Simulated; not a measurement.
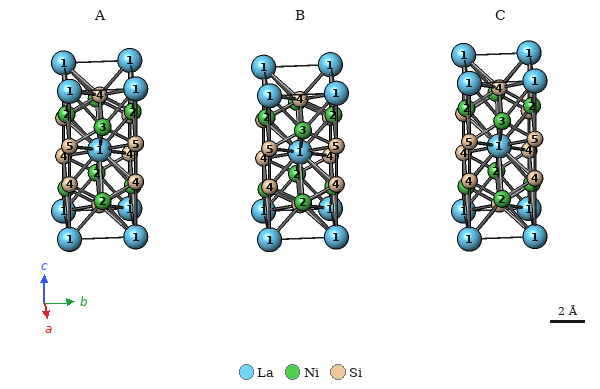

3 geometries from one relaxation of a crystal of LaSi2Ni2 (a generated structure, set up in I4/mmm) (coarse preliminary run), in shuffled order. Style: ball-and-stick. Shown: the conventional cell (2 times the calculation's cell), from a free direction. Lengths and directions refer to the drawn axes.

Level of theory: DFT PBEsol, scalar-relativistic, plane waves, PAW. (plane-wave cutoff 420 eV; k-point mesh 8 × 8 × 8; occupations gaussian; smearing width 0.1 eV; no spin polarisation; cell and atoms relaxed; force threshold 0.05 eV/Å; at most 80 steps)

Order the frames from highest to lowest energy.

Answer. C, A, B. They are steps 0, 1, 5, at +0.267 eV per cell of the calculation, +48.5 meV per cell of the calculation relative to the last. Over 4 accepted moves (5 points after the start) the energy falls by 0.267 eV per cell of the calculation. Largest force component: 0.86 eV/Å at the start, 0.0046 eV/Å at the end. Pressure: −5.35 GPa at the start and 0.12 GPa at the end. The SCF was repeated once at an unchanged geometry on a basis and grid sized afresh for the cell, which shifted the energy by 0.3 meV per cell of the calculation at most. The largest moves relative to the cell, 0.071 Å, are those of Si4 and Si5. Si4 goes along −c. La and Ni stay in place. The drawn cell changes as follows: a = b 3.978 → 4.060 Å (+2.0 %), c 10.418 → 9.628 Å (−7.6 %); the volume changes by −3.8 %. Among the contacts that change: La1–Si4 3.897 → 3.529 Å, La1–Ni2 3.277 → 3.149 Å, Si4–Si5 2.625 → 2.569 Å, Ni2–Si4 2.372 → 2.320 Å. The space group stays I4/mmm (No. 139).

Limits of the set-up: an element that often carries a moment was run without spin polarisation.

Timing: the PBEsol cell relaxation behind this (5 atoms in its input) took 9.4 s on 8 threads of Arm Neoverse V2, with a peak memory of 0.6 GiB. Launch command: `dft run input.yaml --threads 8 --pin off --max-ram 14336MiB --backend cpu --events-out ev --progress --plain --runs-dir out`. The host was shared, so the time is rough. The program was a development build.
